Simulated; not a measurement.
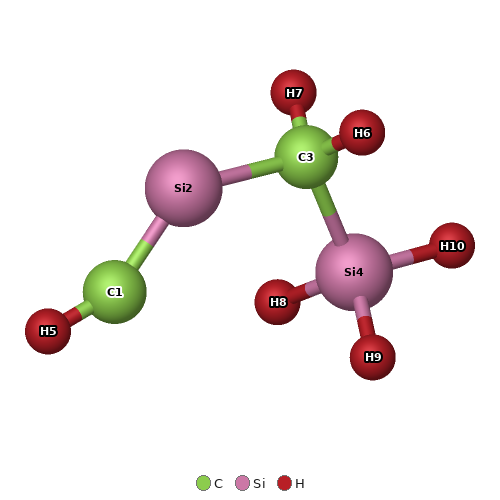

The system is C2H6Si2, SMILES C#[Si]C[SiH3]; the picture shows the reference structure. First axis: angle C1–Si2–C3. Second axis: change of the bonds Si2–C1, Si2–C3, all alike. Nothing is relaxed (all other coordinates rigid). The scan uses a 9 × 9 grid. Points are written as (first, second). Energies are in kJ/mol, from the relaxed molecule at the same level. The calculation used RKS PBE0-D4/def2-TZVP.

Its coordinates:

```tsv
atom	x (Å)	y (Å)	z (Å)
C	-1.9106	1.1375	-1.1118
Si	-0.2837	1.2567	-1.0995
C	1.0578	0.3294	-0.1937
Si	0.2972	-1.0186	0.8847
H	-2.8673	1.4761	-1.4748
H	1.6272	1.0379	0.4140
H	1.7463	-0.1008	-0.9259
H	-0.4462	-1.9727	0.0284
H	-0.6061	-0.3989	1.8827
H	1.3855	-1.7467	1.5960
```

Range: angle C1–Si2–C3 from 88.2 to 178.2°; change of the bonds Si2–C1, Si2–C3, all alike from −0.192 to 0.297 Å.

**Predict the map.**

The lowest grid point is at (133.2°, −0.009 Å), 0.24 kJ/mol from the relaxed molecule at the same level. No other kind of well shows on this grid. The highest grid point, (88.2°, −0.192 Å), lies 348 kJ/mol above the lowest. Round the minimum the valley is somewhat tilted: raising angle C1–Si2–C3 shifts the best value of the second coordinate downwards (coupling k₁₂/√(k₁₁k₂₂) about 0.4).

| second ↓, first → | 88.2 | 99.5 | 110.7 | 122.0 | 133.2 | 144.4 | 155.7 | 166.9 | 178.2 |
| --- | --- | --- | --- | --- | --- | --- | --- | --- | --- |
| 0.297 | 152 | 139 | 138 | 145 | 159 | 179 | 202 | 227 | 253 |
| 0.236 | 118 | 100 | 95 | 100 | 111 | 128 | 148 | 171 | 194 |
| 0.175 | 92 | 68 | 59 | 59 | 68 | 81 | 99 | 118 | 139 |
| 0.114 | 76 | 46 | 31 | 27 | 32 | 42 | 56 | 73 | 91 |
| 0.052 | 76 | 37 | 16 | 7 | 7 | 14 | 25 | 39 | 54 |
| −0.009 | 96 | 48 | 19 | 5 | 0 | 3 | 10 | 21 | 35 |
| −0.070 | 142 | 84 | 47 | 26 | 16 | 14 | 18 | 27 | 39 |
| −0.131 | 223 | 154 | 108 | 79 | 64 | 57 | 57 | 63 | 74 |
| −0.192 | 348 | 268 | 211 | 174 | 152 | 141 | 137 | 141 | 150 |

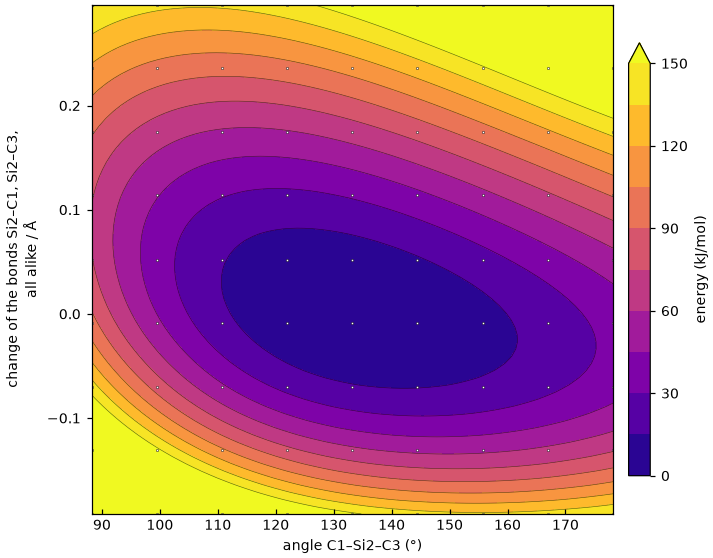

The picture shows filled contours, dots at the grid points, one colour for all values above the top of the scale. Between grid points the surface is interpolated.

The whole map (81 points run) took 13 min on 1 thread of Arm Neoverse V1 (shared host).
